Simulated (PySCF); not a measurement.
## C₄H₁₂S₃Si: geometry relaxation (part 1 of 2)

- system: C₄H₁₂S₃Si
- method: PBE0-D3(BJ)/def2-SVP geometry optimisation from a GFN2-xTB Hessian, gas phase (PySCF 2.14.0)

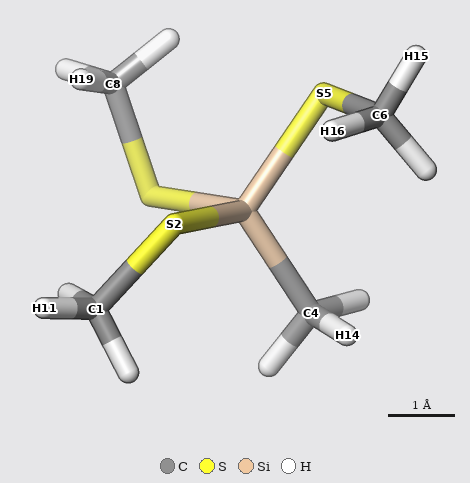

Figure 1. The structure as given in the input (stick view, seen at a tilt; atoms are numbered from 1 in the order of the input).

## Summary

- outcome: converged
- total energy: −1642.529904 hartree
- hardware: 1 CPU thread, shared host
- wall time: 3.7 min
- peak memory: 0.85 GiB

## Input file
```
{"job": {"kind": "geom", "xc": "PBE0", "basis": "def2-SVP", "d3": "d3bj", "grid": 1, "maxiter": 40}, "charge": 0, "multiplicity": 1}
C     -1.937510    -1.815601     0.749294
S     -0.387305    -1.074799     1.344413
Si     0.158923     0.072654    -0.415179
C      0.640662    -1.076705    -1.850360
S      1.752358     1.405548     0.153894
C      2.886981     0.214012     0.923776
S     -1.534244     1.229284    -1.087179
C     -1.589936     2.528767     0.186966
H     -1.709831    -2.645260     0.087874
H     -2.523429    -1.063270     0.230073
H     -2.469261    -2.171534     1.625094
H     -0.242786    -1.527516    -2.292203
H      1.155961    -0.525600    -2.631234
H      1.293829    -1.875549    -1.510061
H      3.678010     0.795523     1.384894
H      2.353123    -0.357975     1.675147
H      3.299862    -0.438217     0.161176
H     -2.408973     3.187174    -0.081733
H     -1.771762     2.079203     1.158240
H     -0.649819     3.070539     0.184072
```

The first line tells a small driver script what to run in PySCF; the rest is the geometry in Å.

Run as:
```bash
OMP_NUM_THREADS=1 python <driver script> task.json out
```

## What the program printed
```
step      E/eV     max force
  0    -44695.36165   0.8504
  1    -44695.45391   0.5251
  2    -44695.49466   0.3493
  3    -44695.48282   0.6224
  4    -44695.50379   0.1706
  5    -44695.50729   0.2385
  6    -44695.50569   0.2907
  7    -44695.51067   0.1554
  8    -44695.51321   0.0866
  9    -44695.51337   0.1902
 10    -44695.51226   0.1645
 11    -44695.51486   0.0530
 12    -44695.51486   0.0604
 13    -44695.51494   0.0450
 14    -44695.51498   0.0561
 15    -44695.51527   0.0175
```

## Trajectory as extended XYZ (Å, eV, eV/Å), 16 frames, from step=0 to step=15
```
20
Properties=species:S:1:pos:R:3:forces:R:3 step=0 energy=-44695.36165
C    -1.9375   -1.8156    0.7493    0.5480   0.1160   0.0380
S    -0.3873   -1.0748    1.3444    0.2320   0.3630  -0.0020
Si    0.1589    0.0727   -0.4152   -0.0560  -0.2750  -0.2770
C     0.6407   -1.0767   -1.8504   -0.2240   0.5530   0.6060
S     1.7524    1.4055    0.1539   -0.3910   0.0880  -0.1780
C     2.8870    0.2140    0.9238   -0.3860   0.2170  -0.2580
S    -1.5342    1.2293   -1.0872    0.3470  -0.1130  -0.1560
C    -1.5899    2.5288    0.1870    0.0730  -0.4880  -0.2860
H    -1.7098   -2.6453    0.0879   -0.0680  -0.4090  -0.2870
H    -2.5234   -1.0633    0.2301   -0.3300   0.2790  -0.2130
H    -2.4693   -2.1715    1.6251   -0.2580  -0.1710   0.3370
H    -0.2428   -1.5275   -2.2922   -0.4800  -0.2500  -0.1570
H     1.1560   -0.5256   -2.6312    0.2150   0.3670  -0.3220
H     1.2938   -1.8755   -1.5101    0.2690  -0.3290   0.2620
H     3.6780    0.7955    1.3849    0.3540   0.1860   0.2180
H     2.3531   -0.3580    1.6751   -0.0450  -0.3190   0.3920
H     3.2999   -0.4382    0.1612    0.2760  -0.3490  -0.2030
H    -2.4090    3.1872   -0.0817   -0.3300   0.3020  -0.0810
H    -1.7718    2.0792    1.1582   -0.0460  -0.0880   0.4500
H    -0.6498    3.0705    0.1841    0.2980   0.3210   0.1160
20
Properties=species:S:1:pos:R:3:forces:R:3 step=1 energy=-44695.45391
C    -1.9204   -1.7965    0.7339    0.3570   0.1480   0.0200
S    -0.4345   -0.9441    1.3621    0.0600   0.2140  -0.1320
Si    0.1615    0.1019   -0.4403   -0.0560  -0.1580  -0.1700
C     0.6156   -1.0929   -1.8339   -0.1640   0.3390   0.3660
S     1.7812    1.3960    0.1256   -0.2400   0.0320  -0.1230
C     2.8971    0.1970    0.9197   -0.2250   0.1540  -0.1740
S    -1.4537    1.3184   -1.1771    0.2370  -0.0460   0.0860
C    -1.5986    2.5183    0.1952    0.1020  -0.2270  -0.2280
H    -1.6367   -2.6334    0.0929   -0.0260  -0.2130  -0.1460
H    -2.5467   -1.0891    0.1847   -0.1610   0.1040  -0.1210
H    -2.4589   -2.1684    1.6056   -0.1540  -0.1100   0.1940
H    -0.2742   -1.5848   -2.2347   -0.2640  -0.1380  -0.0490
H     1.0976   -0.5533   -2.6522    0.1150   0.2070  -0.1770
H     1.3002   -1.8660   -1.4773    0.1680  -0.1650   0.1580
H     3.6825    0.7783    1.4023    0.2170   0.1110   0.1330
H     2.3566   -0.3832    1.6671   -0.0360  -0.2050   0.2380
H     3.3365   -0.4598    0.1683    0.1690  -0.2170  -0.1100
H    -2.4604    3.1499   -0.0292   -0.1700   0.1160  -0.0360
H    -1.7568    1.9925    1.1408    0.0040  -0.0540   0.1710
H    -0.6929    3.1298    0.2435    0.0640   0.1070   0.0970
20
Properties=species:S:1:pos:R:3:forces:R:3 step=2 energy=-44695.49466
C    -1.8789   -1.7695    0.7008    0.1520   0.1210  -0.0200
S    -0.4690   -0.7981    1.3639   -0.1370  -0.0410  -0.2510
Si    0.1722    0.1411   -0.4775   -0.0450  -0.1210  -0.0570
C     0.5677   -1.1154   -1.8221   -0.1240   0.1190   0.0880
S     1.8422    1.3824    0.0422   -0.0600  -0.0890   0.0020
C     2.9034    0.1875    0.9311   -0.0870   0.0080  -0.1500
S    -1.3840    1.4001   -1.2410    0.0930   0.1760   0.2870
C    -1.6079    2.5062    0.2130    0.1210  -0.1260  -0.0600
H    -1.5266   -2.5972    0.0657   -0.0490   0.0680   0.0370
H    -2.5605   -1.1128    0.1347    0.0990  -0.0790   0.0250
H    -2.4145   -2.1845    1.5632   -0.0040  -0.0130   0.0470
H    -0.3402   -1.6377   -2.1651    0.0140   0.0300   0.0430
H     1.0203   -0.6067   -2.6876   -0.0080   0.0170   0.0390
H     1.2743   -1.8677   -1.4446    0.0510  -0.0130   0.0320
H     3.6972    0.7719    1.4072    0.0890   0.0570   0.0450
H     2.3359   -0.3458    1.7029   -0.0040  -0.0440   0.0450
H     3.3557   -0.5303    0.2320   -0.0030   0.0010   0.0370
H    -2.4965    3.1207    0.0186   -0.0180  -0.0240  -0.0460
H    -1.7671    1.9035    1.1252    0.0820   0.1110  -0.1590
H    -0.7289    3.1630    0.3343   -0.1630  -0.1580   0.0150
20
Properties=species:S:1:pos:R:3:forces:R:3 step=3 energy=-44695.48282
C    -1.8808   -1.8180    0.7104   -0.1310  -0.0040  -0.0290
S    -0.4567   -0.8716    1.3436   -0.0770  -0.0580   0.0990
Si    0.1495    0.1155   -0.4578    0.0180   0.0560  -0.0290
C     0.5595   -1.0776   -1.8274    0.0530  -0.4320  -0.4070
S     1.7947    1.3602    0.0930    0.0820   0.0280   0.0260
C     2.8905    0.1765    0.9467    0.0910  -0.0800   0.0570
S    -1.3930    1.3820   -1.2046    0.0040  -0.0040  -0.1700
C    -1.5790    2.5429    0.1778   -0.0880   0.1400   0.0680
H    -1.5672   -2.6681    0.0861    0.0310   0.0460   0.0270
H    -2.5549   -1.1605    0.1341    0.0980  -0.0770   0.0790
H    -2.4205   -2.2075    1.5869    0.0340   0.0450  -0.0620
H    -0.3340   -1.6884   -2.1163    0.5190   0.3150   0.1370
H     0.9120   -0.5085   -2.7214   -0.1640  -0.3110   0.4120
H     1.3706   -1.7679   -1.4891   -0.4000   0.3110  -0.2180
H     3.6881    0.7732    1.4153   -0.0590  -0.0420  -0.0510
H     2.3580   -0.3806    1.7329    0.0100   0.0630  -0.0660
H     3.3494   -0.5346    0.2407   -0.0570   0.0860   0.0410
H    -2.4762    3.1453   -0.0339    0.1000  -0.0500   0.0460
H    -1.7134    1.9989    1.1213   -0.0280  -0.0360   0.0550
H    -0.7018    3.1994    0.2588   -0.0360   0.0060  -0.0160
20
Properties=species:S:1:pos:R:3:forces:R:3 step=4 energy=-44695.50379
C    -1.8690   -1.7806    0.6981   -0.0740  -0.0120  -0.0270
S    -0.4581   -0.8217    1.3436   -0.0570  -0.0260   0.0330
Si    0.1659    0.1299   -0.4770    0.0210  -0.0010  -0.0140
C     0.5522   -1.1066   -1.8219    0.0440   0.0220   0.0520
S     1.8261    1.3702    0.0445    0.0630  -0.0350   0.0410
C     2.9043    0.1938    0.9341    0.0490  -0.0980   0.0270
S    -1.3684    1.4048   -1.2316   -0.0240   0.1200   0.0600
C    -1.6045    2.5069    0.2076    0.0310   0.0600   0.0180
H    -1.5396   -2.6291    0.0796    0.0150   0.0440   0.0330
H    -2.5394   -1.1299    0.1123    0.0670  -0.0570   0.0550
H    -2.4154   -2.1700    1.5691    0.0160   0.0240  -0.0370
H    -0.3589   -1.5892   -2.1950   -0.1270  -0.0660  -0.0390
H     1.0467   -0.5970   -2.6588    0.0240   0.0550  -0.0830
H     1.2254   -1.8864   -1.4402    0.0480  -0.0340   0.0400
H     3.7145    0.7919    1.3774   -0.0410  -0.0440  -0.0390
H     2.3625   -0.3249    1.7413    0.0380   0.0720  -0.0940
H     3.3442   -0.5502    0.2483   -0.0640   0.1150   0.0760
H    -2.5040    3.1085    0.0070    0.0730  -0.0580  -0.0010
H    -1.7539    1.9156    1.1250    0.0290   0.0270  -0.0830
H    -0.7358    3.1744    0.3336   -0.1310  -0.1080  -0.0170
20
Properties=species:S:1:pos:R:3:forces:R:3 step=5 energy=-44695.50729
C    -1.8675   -1.7995    0.6781    0.0010  -0.0440  -0.0880
S    -0.4922   -0.8047    1.3632   -0.1320  -0.0650  -0.0800
Si    0.1577    0.1401   -0.4536   -0.0290   0.0400  -0.0040
C     0.5413   -1.1079   -1.7876    0.0200  -0.0020  -0.0090
S     1.8174    1.3738    0.0847    0.0100   0.0480  -0.0330
C     2.9217    0.1865    0.9149    0.0300   0.0320   0.1230
S    -1.3533    1.4343   -1.2346    0.0270   0.0170   0.0910
C    -1.6094    2.5264    0.2061    0.0970   0.0180  -0.0190
H    -1.5009   -2.6667    0.0979   -0.0450   0.1870   0.1410
H    -2.5182   -1.1717    0.0426    0.1180  -0.0890   0.1080
H    -2.4492   -2.1634    1.5374    0.0150   0.0000  -0.0600
H    -0.3686   -1.6224   -2.1297   -0.0260  -0.0110   0.0040
H     1.0000   -0.5979   -2.6470    0.0050   0.0090  -0.0320
H     1.2449   -1.8622   -1.4063    0.0270  -0.0160   0.0030
H     3.7353    0.7777    1.3607   -0.0420  -0.0380  -0.0290
H     2.3997   -0.3598    1.7128    0.0020   0.0110  -0.0140
H     3.3521   -0.5247    0.1999    0.0320  -0.0520  -0.0560
H    -2.4905    3.1393   -0.0180   -0.0340   0.0360   0.0000
H    -1.7904    1.9369    1.1160    0.0020  -0.0410  -0.0280
H    -0.7350    3.1767    0.3594   -0.0780  -0.0380  -0.0180
20
Properties=species:S:1:pos:R:3:forces:R:3 step=6 energy=-44695.50569
C    -1.8804   -1.7729    0.6770    0.0360  -0.0490   0.1250
S    -0.5019   -0.7960    1.3584    0.0270   0.0490  -0.0240
Si    0.1688    0.1449   -0.4579   -0.0630   0.0550   0.0160
C     0.5528   -1.1151   -1.7815   -0.0340  -0.1070  -0.1640
S     1.8338    1.3700    0.0912   -0.0310   0.0420  -0.0510
C     2.9341    0.1751    0.9153   -0.0040   0.0990   0.0790
S    -1.3239    1.4543   -1.2587    0.0080   0.0200   0.2270
C    -1.6248    2.5137    0.2054    0.0950  -0.0080  -0.0660
H    -1.5238   -2.6098    0.0632    0.0290  -0.0460  -0.0080
H    -2.5336   -1.1261    0.0831   -0.1300   0.0710  -0.1130
H    -2.4474   -2.1701    1.5298    0.0130   0.0000  -0.0120
H    -0.3526   -1.6845   -2.0754    0.2360   0.1480   0.0830
H     0.9510   -0.5990   -2.6756   -0.0550  -0.1260   0.1480
H     1.3101   -1.8267   -1.4052   -0.0960   0.0890  -0.0990
H     3.7506    0.7593    1.3616   -0.0160  -0.0110  -0.0020
H     2.4088   -0.3709    1.7079   -0.0200  -0.0390   0.0480
H     3.3590   -0.5297    0.1945    0.0660  -0.1210  -0.0950
H    -2.5202    3.1107   -0.0121    0.0000  -0.0060  -0.0120
H    -1.7982    1.8995    1.1027    0.0320   0.0040  -0.0850
H    -0.7675    3.1839    0.3733   -0.0920  -0.0630   0.0050
20
Properties=species:S:1:pos:R:3:forces:R:3 step=7 energy=-44695.51067
C    -1.8678   -1.7979    0.6806    0.0260   0.0070  -0.0560
S    -0.4987   -0.7935    1.3623   -0.0910  -0.0580  -0.0890
Si    0.1594    0.1441   -0.4589   -0.0130   0.0320   0.0280
C     0.5440   -1.1050   -1.7928   -0.0100  -0.0120  -0.0230
S     1.8277    1.3708    0.0767   -0.0050   0.0130  -0.0130
C     2.9188    0.1791    0.9223    0.0130   0.0190   0.0420
S    -1.3508    1.4404   -1.2361    0.0160  -0.0120   0.0070
C    -1.6092    2.5271    0.2043   -0.0430   0.0350  -0.0120
H    -1.4956   -2.6569    0.0968   -0.0260   0.1210   0.0940
H    -2.5236   -1.1719    0.0523    0.0730  -0.0630   0.0570
H    -2.4446   -2.1710    1.5379    0.0090  -0.0030  -0.0200
H    -0.3648   -1.6321   -2.1233    0.0190   0.0070   0.0160
H     0.9867   -0.5916   -2.6600   -0.0080  -0.0100   0.0020
H     1.2620   -1.8490   -1.4158    0.0060   0.0020  -0.0100
H     3.7374    0.7659    1.3622   -0.0190  -0.0180  -0.0110
H     2.3886   -0.3529    1.7239   -0.0010   0.0020  -0.0060
H     3.3433   -0.5436    0.2133    0.0120  -0.0280  -0.0200
H    -2.5111    3.1223   -0.0008    0.0510  -0.0420   0.0120
H    -1.7575    1.9300    1.1155    0.0000  -0.0080  -0.0200
H    -0.7493    3.1963    0.3366   -0.0070   0.0180   0.0220
20
Properties=species:S:1:pos:R:3:forces:R:3 step=8 energy=-44695.51321
C    -1.8660   -1.7841    0.6908   -0.0070   0.0370  -0.0370
S    -0.4981   -0.7783    1.3553    0.0100   0.0170  -0.0110
Si    0.1693    0.1542   -0.4661    0.0080   0.0020   0.0240
C     0.5516   -1.0988   -1.7983   -0.0150  -0.0270  -0.0520
S     1.8487    1.3675    0.0693   -0.0080  -0.0250   0.0110
C     2.9229    0.1635    0.9238    0.0020  -0.0140  -0.0350
S    -1.3314    1.4549   -1.2501   -0.0070   0.0390   0.0480
C    -1.6270    2.5202    0.2025    0.0760  -0.0060   0.0090
H    -1.4955   -2.6410    0.1113    0.0110  -0.0010   0.0030
H    -2.5239   -1.1629    0.0645    0.0080  -0.0290   0.0080
H    -2.4370   -2.1572    1.5506   -0.0100  -0.0010   0.0170
H    -0.3561   -1.6439   -2.1084    0.0750   0.0330   0.0280
H     0.9701   -0.5829   -2.6783   -0.0280  -0.0430   0.0500
H     1.2907   -1.8279   -1.4284   -0.0340   0.0330  -0.0310
H     3.7512    0.7401    1.3566    0.0010  -0.0010   0.0060
H     2.3842   -0.3533    1.7295    0.0050   0.0010  -0.0070
H     3.3359   -0.5724    0.2184   -0.0200   0.0160   0.0240
H    -2.5253    3.1115   -0.0149   -0.0240   0.0080  -0.0080
H    -1.7950    1.9062    1.1001    0.0170   0.0140  -0.0420
H    -0.7744    3.1954    0.3688   -0.0600  -0.0530  -0.0060
```

Hardware: one thread of Intel Xeon 6975P-C. The machine was shared with other jobs.
